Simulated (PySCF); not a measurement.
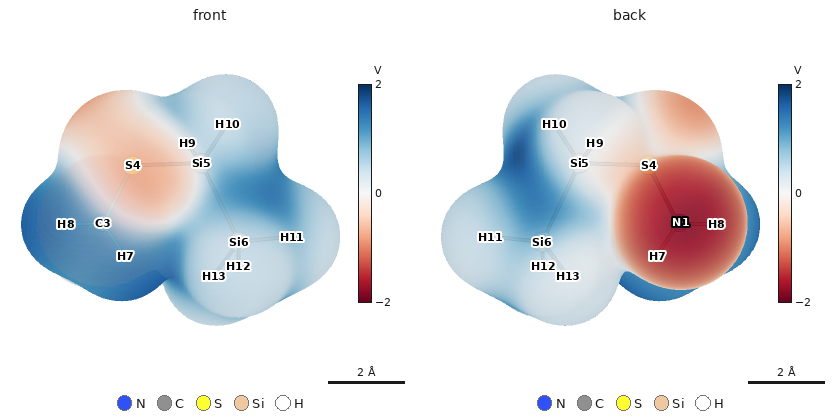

*C2H7NSSi2 (SMILES N#CCS[SiH2][SiH3]). The molecular electrostatic potential painted on the density surface at 0.002 e/bohr³, seen from the front and from behind; the colour scale runs from red (negative) to blue (positive).*

Geometry: GFN2-xTB.

The calculation used PySCF 2.14.0, PBE0/pcSseg-1, SCF density, gas phase, non-relativistic.

```xyz
13

N    -1.8592    2.0371    0.2428
C    -1.8533    0.9526   -0.1214
C    -1.7934   -0.4163   -0.5315
S    -1.0942   -1.4660    0.8117
Si    0.7340   -0.3964    1.2983
Si    1.8464    0.2274   -0.6366
H    -1.1734   -0.5220   -1.4242
H    -2.7952   -0.8027   -0.7239
H     0.3117    0.7008    2.1667
H     1.3633   -1.4178    2.1292
H     3.2325    0.5596   -0.3159
H     1.8578   -0.8445   -1.6401
H     1.2186    1.3887   -1.2729
```

Describe the electrostatic potential map.

Answer. The most negative region (about −1.7 V) lies over N1, the most positive (about +1.7 V) over Si5. N1 is a likely acceptor of a hydrogen bond.

Timing: the PBE0/pcSseg-1 NMR shielding run behind this (13 atoms in its input) took 29 s (wall time) on one thread of Intel Xeon Platinum 8488C, with a peak memory of 0.76 GiB. The host was shared with other jobs.
